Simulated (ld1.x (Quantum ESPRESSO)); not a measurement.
# Pseudopotential generation for V: ultrasoft, PBEsol, part 2 of 2

Task: generate the file, and judge it by its errors in other configurations, its logarithmic derivatives, its ghosts and its cutoff.

ld1.x (Quantum ESPRESSO) 7.5; PBEsol, scalar-relativistic. Earlier steps stand in the parts before.

### Step 3. Testing the new file in other configurations

V.test.in

```
 &input
   title='V', zed=23., rel=1, dft='PBESOL', iswitch=2,
   config='[Ar] 3d3 4s2 4p0'
 /
 &test
   file_pseudo='V.UPF', nconf=8,
   configts(1)='3s2 3p6 3d3 4s2 4p0',
   configts(2)='3s2 3p6 3d3 4s1 4p0',
   configts(3)='3s2 3p6 3d3 4s0 4p0',
   configts(4)='3s2 3p6 3d2 4s0 4p0',
   configts(5)='3s2 3p6 3d4 4s1 4p0',
   configts(6)='3s2 3p6 3d2 4s2 4p1',
   configts(7)='3s2 3p6 3d3 4s0 4p2',
   configts(8)='3s2 3p5 3d3 4s2 4p0'
 /
```

Started as:

```sh
$ ld1.x < V.test.in > V.test.out
```

V.test.out, the pseudopotential blocks, each with the warnings that came before it:

```text
     ---------------------- Testing the pseudopotential ----------------------

     V
     scalar relativistic calculation

     atomic number is 23.00   valence charge is 13.00
     dft =PBESOL   lsd =0 sic =0 latt =0  beta=0.20 tr2=1.0E-14
     mesh =1181 r(mesh) = 100.93793 xmin = -7.00 dx = 0.01250

     n l     nl             e AE (Ry)        e PS (Ry)    De AE-PS (Ry)
     1 0     3S   1( 2.00)       -5.14744       -5.14740       -0.00005
     2 1     3P   1( 6.00)       -3.23003       -3.22999       -0.00004
     3 2     3D   1( 3.00)       -0.38100       -0.38097       -0.00003
     2 0     4S   1( 2.00)       -0.34660       -0.34659       -0.00001
     3 1     4P   1( 0.00)       -0.10476       -0.10476       -0.00000

     eps = 8.3E-15  iter =118

     Etot =   -1895.971570 Ry,    -947.985785 Ha,  -25796.007356 eV
     Etotps =  -142.704256 Ry,     -71.352128 Ha,   -1941.590310 eV

     Ekin =      26.387160 Ry,      13.193580 Ha,     359.015606 eV
     Encl =    -309.486935 Ry,    -154.743468 Ha,   -4210.784264 eV
     Ehrt =     116.193115 Ry,      58.096557 Ha,    1580.887860 eV
     Ecxc =     -16.300605 Ry,      -8.150302 Ha,    -221.781025 eV
     (Ecc =      -0.001804 Ry,      -0.000902 Ha,      -0.024541 eV)
     Epseu=      40.503009 Ry,      20.251505 Ha,     551.071512 eV

     ---------------------- End of pseudopotential test ----------------------

     ---------------------- Testing the pseudopotential ----------------------

     V
     scalar relativistic calculation

     atomic number is 23.00   valence charge is 13.00
     dft =PBESOL   lsd =0 sic =0 latt =0  beta=0.20 tr2=1.0E-14
     mesh =1181 r(mesh) = 100.93793 xmin = -7.00 dx = 0.01250

     n l     nl             e AE (Ry)        e PS (Ry)    De AE-PS (Ry)
     1 0     3S   1( 2.00)       -5.70658       -5.70300       -0.00358
     2 1     3P   1( 6.00)       -3.78986       -3.78678       -0.00308
     3 2     3D   1( 3.00)       -0.93007       -0.92822       -0.00185
     2 0     4S   1( 1.00)       -0.80127       -0.80138        0.00010
     3 1     4P   1( 0.00)       -0.50029       -0.50078        0.00049

     eps = 9.0E-15  iter = 45

     Etot =   -1895.401986 Ry,    -947.700993 Ha,  -25788.257764 eV
     Etotps =  -142.134563 Ry,     -71.067282 Ha,   -1933.839252 eV
     dEtot_ae =       0.569584 Ry
     dEtot_ps =       0.569692 Ry,   Delta E=      -0.000108 Ry

     Ekin =      25.557075 Ry,      12.778537 Ha,     347.721713 eV
     Encl =    -302.399460 Ry,    -151.199730 Ha,   -4114.354250 eV
     Ehrt =     109.318749 Ry,      54.659375 Ha,    1487.357355 eV
     Ecxc =     -15.984420 Ry,      -7.992210 Ha,    -217.479118 eV
     (Ecc =      -0.001804 Ry,      -0.000902 Ha,      -0.024541 eV)
     Epseu=      41.373493 Ry,      20.686746 Ha,     562.915048 eV

     ---------------------- End of pseudopotential test ----------------------

     ---------------------- Testing the pseudopotential ----------------------

     V
     scalar relativistic calculation

     atomic number is 23.00   valence charge is 13.00
     dft =PBESOL   lsd =0 sic =0 latt =0  beta=0.20 tr2=1.0E-14
     mesh =1181 r(mesh) = 100.93793 xmin = -7.00 dx = 0.01250

     n l     nl             e AE (Ry)        e PS (Ry)    De AE-PS (Ry)
     1 0     3S   1( 2.00)       -6.35983       -6.35406       -0.00578  !
     2 1     3P   1( 6.00)       -4.44263       -4.43748       -0.00514  !
     3 2     3D   1( 3.00)       -1.56314       -1.55998       -0.00316
     2 0     4S   1( 0.00)       -1.29150       -1.29142       -0.00007
     3 1     4P   1( 0.00)       -0.93631       -0.94148        0.00517  !

     eps = 7.8E-15  iter = 54

     Etot =   -1894.358087 Ry,    -947.179044 Ha,  -25774.054802 eV
     Etotps =  -141.090539 Ry,     -70.545269 Ha,   -1919.634574 eV
     dEtot_ae =       1.613483 Ry
     dEtot_ps =       1.613717 Ry,   Delta E=      -0.000234 Ry

     Ekin =      23.863559 Ry,      11.931779 Ha,     324.680259 eV
     Encl =    -294.031915 Ry,    -147.015957 Ha,   -4000.508002 eV
     Ehrt =     101.873278 Ry,      50.936639 Ha,    1386.056553 eV
     Ecxc =     -15.671016 Ry,      -7.835508 Ha,    -213.215035 eV
     (Ecc =      -0.001804 Ry,      -0.000902 Ha,      -0.024541 eV)
     Epseu=      42.875555 Ry,      21.437778 Ha,     583.351650 eV

     ---------------------- End of pseudopotential test ----------------------

     ---------------------- Testing the pseudopotential ----------------------

     V
     scalar relativistic calculation

     atomic number is 23.00   valence charge is 13.00
     dft =PBESOL   lsd =0 sic =0 latt =0  beta=0.20 tr2=1.0E-14
     mesh =1181 r(mesh) = 100.93793 xmin = -7.00 dx = 0.01250

     n l     nl             e AE (Ry)        e PS (Ry)    De AE-PS (Ry)
     1 0     3S   1( 2.00)       -7.61131       -7.71852        0.10721  !
     2 1     3P   1( 6.00)       -5.67140       -5.75748        0.08608  !
     3 2     3D   1( 2.00)       -2.71285       -2.79285        0.08000  !
     2 0     4S   1( 0.00)       -2.01921       -2.03077        0.01157  !
     3 1     4P   1( 0.00)       -1.58483       -1.68230        0.09748  !

     eps = 8.9E-15  iter = 48

     Etot =   -1892.237664 Ry,    -946.118832 Ha,  -25745.204971 eV
     Etotps =  -138.940338 Ry,     -69.470169 Ha,   -1890.379604 eV
     dEtot_ae =       3.733906 Ry
     dEtot_ps =       3.763918 Ry,   Delta E=      -0.030011 Ry

     Ekin =      20.841932 Ry,      10.420966 Ha,     283.568933 eV
     Encl =    -273.779413 Ry,    -136.889706 Ha,   -3724.958674 eV
     Ehrt =      87.782799 Ry,      43.891400 Ha,    1194.345828 eV
     Ecxc =     -14.439536 Ry,      -7.219768 Ha,    -196.459898 eV
     (Ecc =      -0.001804 Ry,      -0.000902 Ha,      -0.024541 eV)
     Epseu=      40.653879 Ry,      20.326940 Ha,     553.124207 eV

     ---------------------- End of pseudopotential test ----------------------

     ---------------------- Testing the pseudopotential ----------------------

     V
     scalar relativistic calculation

     atomic number is 23.00   valence charge is 13.00
     dft =PBESOL   lsd =0 sic =0 latt =0  beta=0.20 tr2=1.0E-14
     mesh =1181 r(mesh) = 100.93793 xmin = -7.00 dx = 0.01250

     n l     nl             e AE (Ry)        e PS (Ry)    De AE-PS (Ry)
     1 0     3S   1( 2.00)       -4.87826       -4.86139       -0.01687  !
     2 1     3P   1( 6.00)       -2.97185       -2.95771       -0.01413  !
     3 2     3D   1( 4.00)       -0.17940       -0.17553       -0.00388
     2 0     4S   1( 1.00)       -0.28537       -0.28908        0.00371
     3 1     4P   1( 0.00)       -0.07520       -0.07674        0.00154

     eps = 9.4E-15  iter = 65

     Etot =   -1895.928879 Ry,    -947.964439 Ha,  -25795.426508 eV
     Etotps =  -142.655993 Ry,     -71.327997 Ha,   -1940.933664 eV
     dEtot_ae =       0.042692 Ry
     dEtot_ps =       0.048263 Ry,   Delta E=      -0.005571 Ry

     Ekin =      26.545580 Ry,      13.272790 Ha,     361.171014 eV
     Encl =    -314.124734 Ry,    -157.062367 Ha,   -4273.884728 eV
     Ehrt =     119.308437 Ry,      59.654218 Ha,    1623.273975 eV
     Ecxc =     -16.660062 Ry,      -8.330031 Ha,    -226.671687 eV
     (Ecc =      -0.001804 Ry,      -0.000902 Ha,      -0.024541 eV)
     Epseu=      42.274786 Ry,      21.137393 Ha,     575.177762 eV

     ---------------------- End of pseudopotential test ----------------------

     ---------------------- Testing the pseudopotential ----------------------

     V
     scalar relativistic calculation

     atomic number is 23.00   valence charge is 13.00
     dft =PBESOL   lsd =0 sic =0 latt =0  beta=0.20 tr2=1.0E-14
     mesh =1181 r(mesh) = 100.93793 xmin = -7.00 dx = 0.01250

     n l     nl             e AE (Ry)        e PS (Ry)    De AE-PS (Ry)
     1 0     3S   1( 2.00)       -5.63345       -5.66620        0.03275  !
     2 1     3P   1( 6.00)       -3.69890       -3.72194        0.02304  !
     3 2     3D   1( 2.00)       -0.78132       -0.79824        0.01692  !
     2 0     4S   1( 2.00)       -0.48245       -0.47558       -0.00687  !
     3 1     4P   1( 1.00)       -0.19014       -0.19367        0.00353

     eps = 6.3E-15  iter =112

     Etot =   -1895.545078 Ry,    -947.772539 Ha,  -25790.204636 eV
     Etotps =  -142.269896 Ry,     -71.134948 Ha,   -1935.680547 eV
     dEtot_ae =       0.426492 Ry
     dEtot_ps =       0.434360 Ry,   Delta E=      -0.007868 Ry

     Ekin =      29.251315 Ry,      14.625658 Ha,     397.984419 eV
     Encl =    -301.312461 Ry,    -150.656231 Ha,   -4099.564883 eV
     Ehrt =     110.664492 Ry,      55.332246 Ha,    1505.667112 eV
     Ecxc =     -15.667158 Ry,      -7.833579 Ha,    -213.162548 eV
     (Ecc =      -0.001804 Ry,      -0.000902 Ha,      -0.024541 eV)
     Epseu=      34.793917 Ry,      17.396958 Ha,     473.395353 eV

     ---------------------- End of pseudopotential test ----------------------

     ---------------------- Testing the pseudopotential ----------------------

     V
     scalar relativistic calculation

     atomic number is 23.00   valence charge is 13.00
     dft =PBESOL   lsd =0 sic =0 latt =0  beta=0.20 tr2=1.0E-14
     mesh =1181 r(mesh) = 100.93793 xmin = -7.00 dx = 0.01250

     n l     nl             e AE (Ry)        e PS (Ry)    De AE-PS (Ry)
     1 0     3S   1( 2.00)       -5.34656       -5.32754       -0.01902  !
     2 1     3P   1( 6.00)       -3.42904       -3.41418       -0.01486  !
     3 2     3D   1( 3.00)       -0.56595       -0.55656       -0.00939  !
     2 0     4S   1( 0.00)       -0.45695       -0.45784        0.00089
     3 1     4P   1( 2.00)       -0.19409       -0.19311       -0.00099

     eps = 9.2E-15  iter = 42

     Etot =   -1895.466027 Ry,    -947.733014 Ha,  -25789.129093 eV
     Etotps =  -142.196735 Ry,     -71.098368 Ha,   -1934.685142 eV
     dEtot_ae =       0.505543 Ry
     dEtot_ps =       0.507521 Ry,   Delta E=      -0.001978 Ry

     Ekin =      29.666267 Ry,      14.833133 Ha,     403.630123 eV
     Encl =    -307.782739 Ry,    -153.891370 Ha,   -4187.597497 eV
     Ehrt =     113.956662 Ry,      56.978331 Ha,    1550.459368 eV
     Ecxc =     -16.173063 Ry,      -8.086531 Ha,    -220.045726 eV
     (Ecc =      -0.001804 Ry,      -0.000902 Ha,      -0.024541 eV)
     Epseu=      38.136138 Ry,      19.068069 Ha,     518.868589 eV

     ---------------------- End of pseudopotential test ----------------------

     Warning: n=2, l=1 expected 0 nodes, found 1
     ---------------------- Testing the pseudopotential ----------------------

     V
     scalar relativistic calculation

     atomic number is 23.00   valence charge is 13.00
     dft =PBESOL   lsd =0 sic =0 latt =0  beta=0.20 tr2=1.0E-14
     mesh =1181 r(mesh) = 100.93793 xmin = -7.00 dx = 0.01250

     n l     nl             e AE (Ry)        e PS (Ry)    De AE-PS (Ry)
     1 0     3S   1( 2.00)       -6.22617       -6.29342        0.06725  !
     2 1     3P   1( 5.00)       -4.28842       -4.33733        0.04891  !
     3 2     3D   1( 3.00)       -1.34928       -1.39692        0.04764  !
     2 0     4S   1( 2.00)       -0.93279       -0.93401        0.00122
     3 1     4P   1( 0.00)       -0.59097       -0.61681        0.02584  !

     eps = 7.2E-15  iter = 81

     Etot =   -1892.233853 Ry,    -946.116926 Ha,  -25745.153119 eV
     Etotps =  -138.941867 Ry,     -69.470933 Ha,   -1890.400400 eV
     dEtot_ae =       3.737717 Ry
     dEtot_ps =       3.762389 Ry,   Delta E=      -0.024672 Ry

     Ekin =      27.511373 Ry,      13.755686 Ha,     374.311292 eV
     Encl =    -292.465241 Ry,    -146.232620 Ha,   -3979.192312 eV
     Ehrt =     103.256735 Ry,      51.628368 Ha,    1404.879455 eV
     Ecxc =     -15.169866 Ry,      -7.584933 Ha,    -206.396537 eV
     (Ecc =      -0.001804 Ry,      -0.000902 Ha,      -0.024541 eV)
     Epseu=      37.925132 Ry,      18.962566 Ha,     515.997702 eV

     ---------------------- End of pseudopotential test ----------------------
```

The tests as a table, with energies relative to 3s2 3p6 3d3 4s2 4p0. A star marks tests that logged a warning.

| valence configuration | charge | ΔE all-electron (eV) | error AE − PS (meV) |
| --- | --- | --- | --- |
| 3s2 3p6 3d3 4s1 4p0 | +1 | 7.750 | -1.5 |
| 3s2 3p6 3d3 4s0 4p0 | +2 | 21.953 | -3.2 |
| 3s2 3p6 3d2 4s0 4p0 | +3 | 50.802 | -408 |
| 3s2 3p6 3d4 4s1 4p0 | 0 | 0.581 | -76 |
| 3s2 3p6 3d2 4s2 4p1 | 0 | 5.803 | -107 |
| 3s2 3p6 3d3 4s0 4p2 | 0 | 6.878 | -27 |
| 3s2 3p5 3d3 4s2 4p0 * | +1 | 50.854 | -336 |

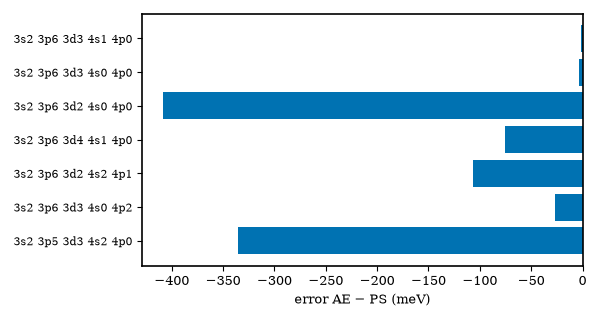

Error of the potential in each test configuration.

### Step 4. Logarithmic derivatives

Taken from the files of the generation run. The phase is arctan(r·u′/u) with u = r·R, unwrapped, with energies in Ry. A pole is an energy at which the radial function vanishes at the test radius. The pseudo phase is shifted by a multiple of π to meet the all-electron one at the reference energy. Levels narrower than the energy grid can be missing from the poles. Left out: p, where the overlap operator is not positive , so their phases aren't trusted. The last column is the largest difference on the grid between −1 and +1 Ry.

```tsv
channel	radius (bohr)	reference (Ry)	poles AE	poles PS	window around the reference with phases within 0.05 rad (Ry)	largest difference near zero (rad)
s	2.30	-0.35	-5.09, 3.62	-5.09, 3.64	the whole range	0.000
d	2.30	-0.38	0.01	0.01	the whole range	0.000
```

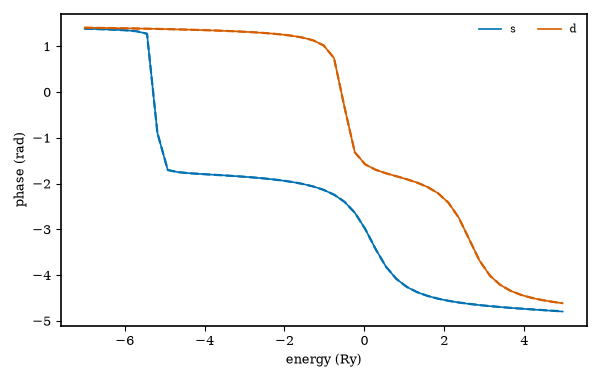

All-electron (solid) and pseudo (dashed) phases against energy.

### Step 5. Cutoff and ghost test in a Bessel basis

A separate test, outside the generator: the pseudo-atom's Hamiltonian at the reference potential is diagonalised in spherical Bessel functions j_l(qr) that vanish at 20 bohr, with q² up to the cutoff.

No cutoffs are read. The overlap operator is not positive in p (lowest eigenvalue -2.357), so the test is not defined there. The ghost test is not conclusive.

### Step 6. Results

What follows sums up all 2 parts.

```
                                                quantity                              value
                                                 cutoffs                     not determined
                                            bound ghosts                     not determined
                            largest test error (AE − PS)  -408 meV, for 3s2 3p6 3d2 4s0 4p0
largest phase difference near zero energy, channels read                          0.000 rad
         lowest eigenvalue of the overlap (Bessel basis)                         -2.357 (p)
               density cutoff estimated by the generator                             250 Ry
```

What this shows: The overlap operator is not positive definite in p, so a plane-wave run would break down once the basis is large enough. The worst unpolarised test, 3s2 3p6 3d2 4s0 4p0, is off by 408 meV on 50.8 eV; by total energies transferability rates as poor. That test lies far up in energy; among those under 40 eV, nearer to bonding, the largest error is 107 meV. No cutoffs are read. Ghosts could not be judged. Near zero energy the phases of the channels with partial waves that could be evaluated agree within 0.001 rad. All of this concerns the isolated atom, not yet a solid.

Timing: the run behind this took 3 s of wall time on one thread of Arm Neoverse V1. The machine was shared, so the time is rough.
